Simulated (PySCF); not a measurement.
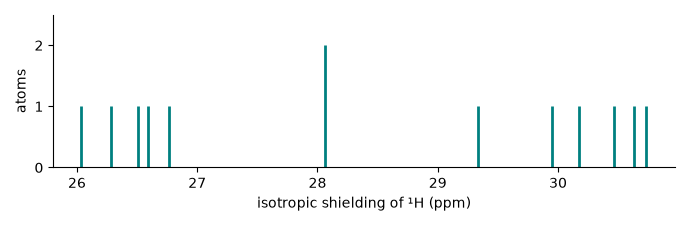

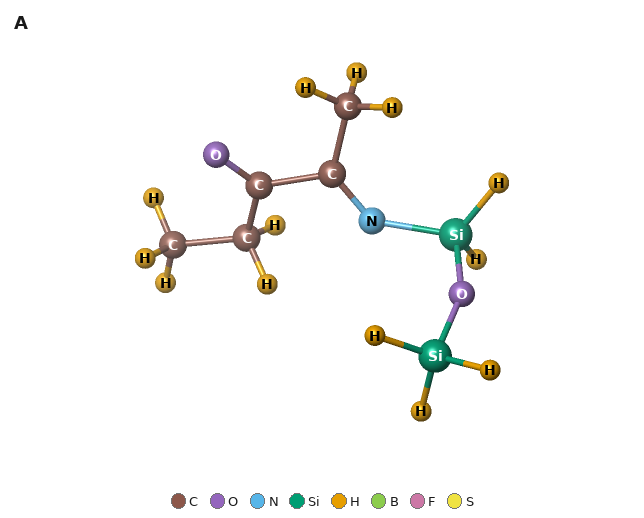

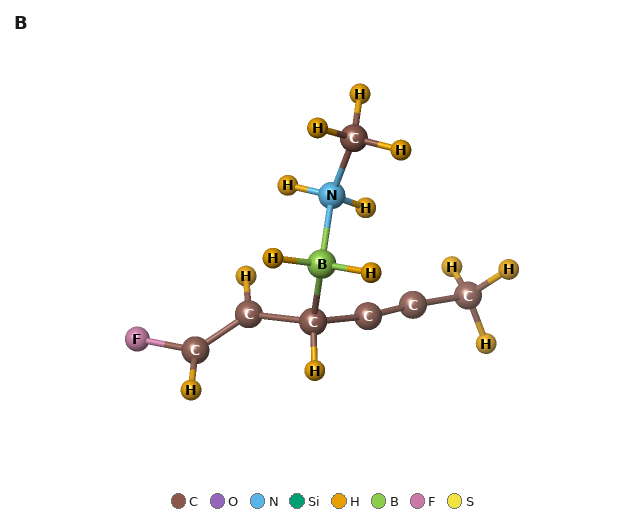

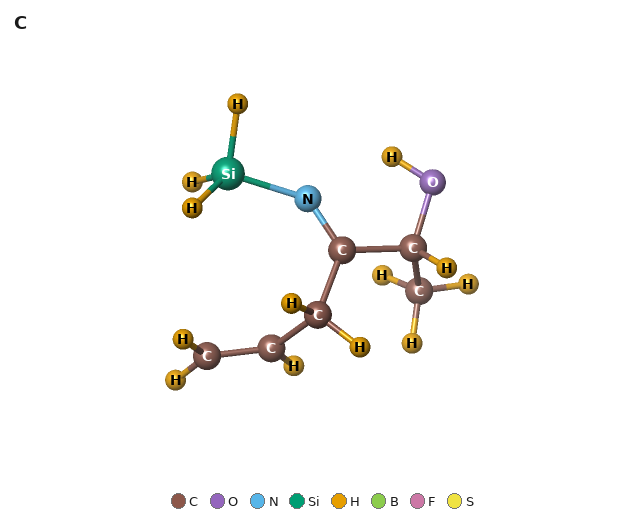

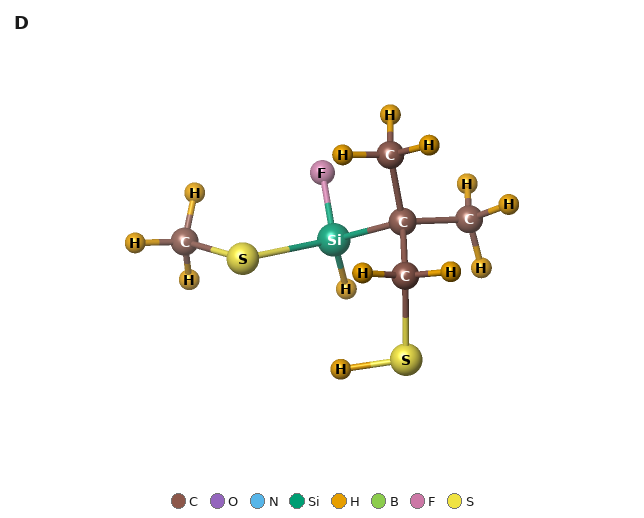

The sticks are computed shieldings of one of the molecules, for one fixed geometry (GFN2-xTB) with near-equal lines merged to their mean. Low shielding means a high chemical shift. Method: GIAO PBE0/pcSseg-1 NMR shielding, non-relativistic, gas phase (PySCF 2.14.0).

Which molecule gives this pattern?

Answer. A, `CCC(=O)/C(C)=N/[SiH2]O[SiH3]`. Its 13 H atoms give lines at 26.04, 26.28, 26.51, 26.59, 26.76, 28.07 (2 atoms), 29.33, 29.95, 30.18, 30.47, 30.63, 30.73 ppm.

The geometry is semi-empirical. Around B, Si such bond lengths and angles can be off by a tenth of an ångström or more and by several degrees, and values that hang on the shape move with them.

Run times: 4 timed runs behind this (PBE0/pcSseg-1 NMR shielding; inputs of 22 to 23 atoms) took 49 to 92 s of wall time each, on one thread of various Arm Neoverse processors. The hosts were shared, so the times are rough.
